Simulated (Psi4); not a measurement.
## P$_{2}$: geometry relaxation (part 1 of 3)

System: P$_{2}$ (diphosphorus), SMILES P#P.
Method: B3LYP/def2-SVP, RKS, dispersion D3(BJ) (Psi4 1.11).

The geometry comes from this level: MMFF94 from SMILES. Figures and captions count atoms from 1; the log counts them from 0 in places.

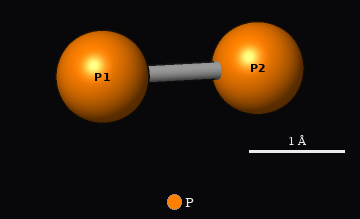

The input geometry (ball-and-stick view, seen at a tilt; atoms are numbered from 1 in the order of the input).

**Results in brief**

| quantity | value |
| --- | --- |
| outcome | converged |
| total energy | −682.514348 hartree |
| dispersion energy | −0.003346 hartree |
| basis functions | 36 |
| HOMO | −7.72 eV |
| LUMO | −2.54 eV |
| dipole moment | 0.00 D |
| hardware | 1 thread of Intel Xeon (Sapphire Rapids), 64 GiB of memory available, shared host |
| wall time | 6.3 s |
| peak memory | 0.32 GiB |

**The input (run.py)**
```python
import psi4
from rdkit import Chem
from rdkit.Chem import AllChem

psi4.set_memory(1600000000)
psi4.set_num_threads(1)
psi4.core.set_output_file('output.dat', False)

rd = Chem.AddHs(Chem.MolFromSmiles('P#P'))
AllChem.EmbedMolecule(rd, randomSeed=759)
AllChem.MMFFOptimizeMolecule(rd, maxIters=2000)
atoms = '\n'.join(Chem.MolToXYZBlock(rd).splitlines()[2:])
mol = psi4.geometry('0 1\n' + atoms + '')

psi4.set_options({
    'reference': 'rks',
    'geom_maxiter': 60,
})

energy_value, wavefunction = psi4.optimize("b3lyp-d3bj2b/def2-SVP", return_wfn=True)
print(f'b3lyp-d3bj2b/def2-SVP energy: {energy_value:.10f} Eh')
print(mol.to_string(dtype='xyz', units='Angstrom'))
for k, v in sorted(psi4.core.scalar_variables().items()):
    print(f'{k:45s} {v:18.10f}')
```

Launch command:
```bash
python run.py
```

**Output**
```
gradient() will perform analytic gradient computation.

   => Loading Basis Set <=

    Name: DEF2-SVP
    Role: ORBITAL
    Keyword: BASIS

   => B3LYP-D3(BJ): Empirical Dispersion <=

        s6 =       1.000000
        s8 =       1.988900
        a1 =       0.398100
        a2 =       4.421100

         ---------------------------------------------------------
                                   SCF
                              RKS Reference
                        1 Threads,   1525 MiB Core
         ---------------------------------------------------------

  ==> Geometry <==

    Molecular point group: d2h
    Full point group: D_inf_h

    Geometry (in Angstrom), charge = 0, multiplicity = 1:

       Center              X                  Y                   Z               Mass
    ------------   -----------------  -----------------  -----------------  -----------------
         P            0.935056000000     0.000000000000     0.000000000000    30.973761998420
         P           -0.935056000000    -0.000000000000     0.000000000000    30.973761998420

  Running in d2h symmetry.

  Rotational constants: A = ************  B =      0.31124  C =      0.31124 [cm^-1]
  Rotational constants: A = ************  B =   9330.78117  C =   9330.78117 [MHz]
  Nuclear repulsion =   63.667241534597942

  Charge       = 0
  Multiplicity = 1
  Electrons    = 30
  Nalpha       = 15
  Nbeta        = 15

  ==> Algorithm <==

  SCF Algorithm Type is DF.
  DIIS enabled.
  MOM disabled.
  Fractional occupation disabled.
  Guess Type is SAD.
  Energy threshold   = 1.00e-08
  Density threshold  = 1.00e-08
  Integral threshold = 1.00e-12

  ==> Primary Basis <==

  Basis Set: DEF2-SVP
    Blend: DEF2-SVP
    Number of shells: 16
    Number of basis functions: 36
    Number of Cartesian functions: 38
    Spherical Harmonics?: true
    Max angular momentum: 2

  ==> DFT Potential <==

   => LibXC <=

    Version 7.1.2

   => Composite Functional: B3LYP-D3BJ2B <=

    B3LYP-d3bj2b Hyb-GGA Exchange-Correlation Functional

    Deriv               =              1
    GGA                 =           TRUE
    Meta                =          FALSE

    Exchange Hybrid     =           TRUE
    MP2 Hybrid          =          FALSE

   => Exchange Functionals <=

    0.0800   Slater exchange
    0.7200         Becke 88

   => Exact (HF) Exchange <=

    0.2000               HF

   => Correlation Functionals <=

    0.1900   Vosko, Wilk & Nusair (VWN5_RPA)
    0.8100   Lee, Yang & Parr

   => LibXC Density Thresholds  <==

    XC_HYB_GGA_XC_B3LYP:  1.00E-15

   => Molecular Quadrature <=

    Radial Scheme          =       TREUTLER
    Pruning Scheme         =           NONE
    Nuclear Scheme         =       TREUTLER

    Blocking Scheme        =         OCTREE
    BS radius alpha        =              1
    Pruning alpha          =              1
    Radial Points          =             75
    Spherical Points       =            302
    Total Points           =          40848
    Total Blocks           =            378
    Max Points             =            247
    Max Functions          =             35
    Weights Tolerance      =       1.00E-15

   => Loading Basis Set <=

    Name: (DEF2-SVP AUX)
    Role: JKFIT
    Keyword: DF_BASIS_SCF

  ==> Integral Setup <==

  DFHelper Memory: AOs need 0.003 GiB; user supplied 1.079 GiB.
  SCF_SUBTYPE=INCORE selected. In-core MEM_DF algorithm will be used.
  Using in-core AOs.

  ==> MemDFJK: Density-Fitted J/K Matrices <==

    J tasked:                   Yes
    K tasked:                   Yes
    wK tasked:                   No
    Memory [MiB]:              1104
    Algorithm:                 Core
    Schwarz Cutoff:           1E-12
    Mask sparsity (%):       0.1543
    Fitting Condition:        1E-10

   => Auxiliary Basis Set <=

  Basis Set: (DEF2-SVP AUX)
    Blend: DEF2-UNIVERSAL-JKFIT
    Number of shells: 76
    Number of basis functions: 256
    Number of Cartesian functions: 310
    Spherical Harmonics?: true
    Max angular momentum: 4

  Cached 100.0% of DFT collocation blocks in 0.039 [GiB].

  Minimum eigenvalue in the overlap matrix is 2.6453046668E-02.
  Reciprocal condition number of the overlap matrix is 8.8448057203E-03.
    Using symmetric orthogonalization.

  ==> Pre-Iterations <==

  SCF Guess: Superposition of Atomic Densities via on-the-fly atomic UHF (no occupation information).

   -------------------------
    Irrep   Nso     Nmo
   -------------------------
     Ag         9       9
     B1g        4       4
     B2g        4       4
     B3g        1       1
     Au         1       1
     B1u        4       4
     B2u        4       4
     B3u        9       9
   -------------------------
    Total      36      36
   -------------------------

  ==> Iterations <==

                           Total Energy        Delta E     RMS |[F,P]|

   @DF-RKS iter SAD:  -682.22285354537075   -6.82223e+02   0.00000e+00
   @DF-RKS iter   1:  -682.47189917935032   -2.49046e-01   1.63966e-02 DIIS/ADIIS
   @DF-RKS iter   2:  -682.49172459867771   -1.98254e-02   1.16834e-02 DIIS/ADIIS
   @DF-RKS iter   3:  -682.51362257585527   -2.18980e-02   8.86708e-04 DIIS/ADIIS
   @DF-RKS iter   4:  -682.51375517313465   -1.32597e-04   3.54848e-05 DIIS
   @DF-RKS iter   5:  -682.51375541335801   -2.40223e-07   1.17695e-06 DIIS
   @DF-RKS iter   6:  -682.51375541372636   -3.68345e-10   1.45145e-07 DIIS
   @DF-RKS iter   7:  -682.51375541373102   -4.66116e-12   5.37865e-09 DIIS
  Energy and wave function converged.

  ==> Post-Iterations <==

   Electrons on quadrature grid:
      Ntotal   =   30.0000033119 ; deviation = 3.312e-06

    Orbital Energies [Eh]
    ---------------------

    Doubly Occupied:

       1B3u  -77.064275     1Ag   -77.064057     2Ag    -6.567934
       2B3u   -6.567466     1B2u   -4.732692     1B1u   -4.732692
       1B1g   -4.732486     1B2g   -4.732486     3Ag    -4.730541
       3B3u   -4.728063     4Ag    -0.686531     4B3u   -0.457719
       5Ag    -0.293731     2B2u   -0.286546     2B1u   -0.286546

    Virtual:

       2B1g   -0.090191     2B2g   -0.090191     5B3u    0.106815
       6Ag     0.189330     6B3u    0.309908     7Ag     0.376168
       3B1u    0.394039     3B2u    0.394039     8Ag     0.494769
       1B3g    0.494770     4B2u    0.549661     4B1u    0.549661
       3B2g    0.586447     3B1g    0.586447     7B3u    0.620197
       1Au     0.620198     8B3u    0.683176     9Ag     0.829708
       4B2g    0.872177     4B1g    0.872177     9B3u    1.248109

    Final Occupation by Irrep:
             Ag   B1g   B2g   B3g    Au   B1u   B2u   B3u
    DOCC [     5,    1,    1,    0,    0,    2,    2,    4 ]
    NA   [     5,    1,    1,    0,    0,    2,    2,    4 ]
    NB   [     5,    1,    1,    0,    0,    2,    2,    4 ]

  @DF-RKS Final Energy:  -682.51375541373102

   => Energetics <=

    Nuclear Repulsion Energy =             63.6672415345979417
    One-Electron Energy =               -1070.3866253501084884
    Two-Electron Energy =                 361.6362150666449793
    DFT Exchange-Correlation Energy =     -37.4272383835931919
    Empirical Dispersion Energy =          -0.0033482812722362
    VV10 Nonlocal Energy =                  0.0000000000000000
    Total Energy =                       -682.5137554137310190

Computation Completed

Properties will be evaluated at   0.000000,   0.000000,   0.000000 [a0]

Properties computed using the SCF density matrix

 Multipole Moments:

 ------------------------------------------------------------------------------------
     Multipole            Electronic (a.u.)      Nuclear  (a.u.)        Total (a.u.)
 ------------------------------------------------------------------------------------

 L = 1.  Multiply by 2.5417464519 to convert [e a0] to [Debye]
 Dipole X            :          0.0000000            0.0000000            0.0000000
 Dipole Y            :          0.0000000            0.0000000            0.0000000
 Dipole Z            :          0.0000000            0.0000000            0.0000000
 Magnitude           :                                                    0.0000000

 ------------------------------------------------------------------------------------

	total time  =          2 seconds =       0.03 minutes

         ------------------------------------------------------------
                                   SCF GRAD
         ------------------------------------------------------------

  ==> Geometry <==

    Molecular point group: d2h
    Full point group: D_inf_h

    Geometry (in Angstrom), charge = 0, multiplicity = 1:

       Center              X                  Y                   Z               Mass
    ------------   -----------------  -----------------  -----------------  -----------------
         P            0.935056000000     0.000000000000     0.000000000000    30.973761998420
         P           -0.935056000000    -0.000000000000     0.000000000000    30.973761998420

  Nuclear repulsion =   63.667241534597942

  ==> Basis Set <==

  Basis Set: DEF2-SVP
    Blend: DEF2-SVP
    Number of shells: 16
    Number of basis functions: 36
    Number of Cartesian functions: 38
    Spherical Harmonics?: true
    Max angular momentum: 2

  ==> DFJKGrad: Density-Fitted SCF Gradients <==

    Gradient:                    1
    J tasked:                  Yes
    K tasked:                  Yes
    wK tasked:                  No
    Integrals threads:           1
    Memory [MiB]:             1144
    Schwarz Cutoff:          1E-12
    Fitting Condition:       1E-10

   => Auxiliary Basis Set <=

  Basis Set: (DEF2-SVP AUX)
    Blend: DEF2-UNIVERSAL-JKFIT
    Number of shells: 76
    Number of basis functions: 256
    Number of Cartesian functions: 310
    Spherical Harmonics?: true
    Max angular momentum: 4

   => Molecular Quadrature <=

    Radial Scheme          =       TREUTLER
    Pruning Scheme         =           NONE
    Nuclear Scheme         =       TREUTLER

    Blocking Scheme        =         OCTREE
    BS radius alpha        =              1
    Pruning alpha          =              1
    Radial Points          =             75
    Spherical Points       =            302
    Total Points           =          40848
    Total Blocks           =            378
    Max Points             =            247
    Max Functions          =             35
    Weights Tolerance      =       1.00E-15

  -Total Gradient:
     Atom            X                  Y                   Z
    ------   -----------------  -----------------  -----------------
       1       -0.022358891522    -0.000000000000     0.000000000000
       2        0.022358891522     0.000000000000     0.000000000000

	total time  =          0 seconds =       0.00 minutes

    			-----------------------------------------

    			 OPTKING 3.0: for geometry optimizations

    			        with contributions from

    			-----------------------------------------

	                            ===> Fragment 1 <==

	 Z (Atomic Numbers)          Masses                          Geom
	      15.000000            30.973762          1.76699975  0.00000000  0.00000000
	      15.000000            30.973762         -1.76699975 -0.00000000  0.00000000

	 - Coordinate -           - BOHR/RAD -       - ANG/DEG -
	 R(1,2)           =         3.534000           1.870112

	        --- Internal Coordinate Step in ANG or DEG, aJ/ANG or AJ/DEG ---
	-------------------------------------------------------------------------------
	           Coordinate      Previous         Force          Change          New
	           ----------      --------        ------          ------        ------
	               R(1,2)       1.87011        0.18421        0.02146       1.89157
	-------------------------------------------------------------------------------

	                                 ==> Convergence Check <==

	Measures of convergence in internal coordinates in au.

	Criteria marked as inactive (o), active & met (*), and active & unmet ( ).

	----------------------------------------------------------------------------------------------~
	   Step    Total Energy     Delta E     Max Force     RMS Force      Max Disp      RMS Disp   ~
	----------------------------------------------------------------------------------------------~
	  Convergence Criteria     1.00e-06 *    3.00e-04 *             o    1.20e-03 *             o~
	----------------------------------------------------------------------------------------------~
	     1    -682.51375541   -6.83e+02      2.24e-02      2.24e-02 o    4.06e-02      4.06e-02 o  ~
	----------------------------------------------------------------------------------------------

Next Geometry in Ang
	Fragment 1 (Ang)

	    P   0.9457874589   0.0000000000   0.0000000000
	    P  -0.9457874589  -0.0000000000   0.0000000000

    Structure for next step:
    Molecular point group: d2h
    Full point group: D_inf_h
```
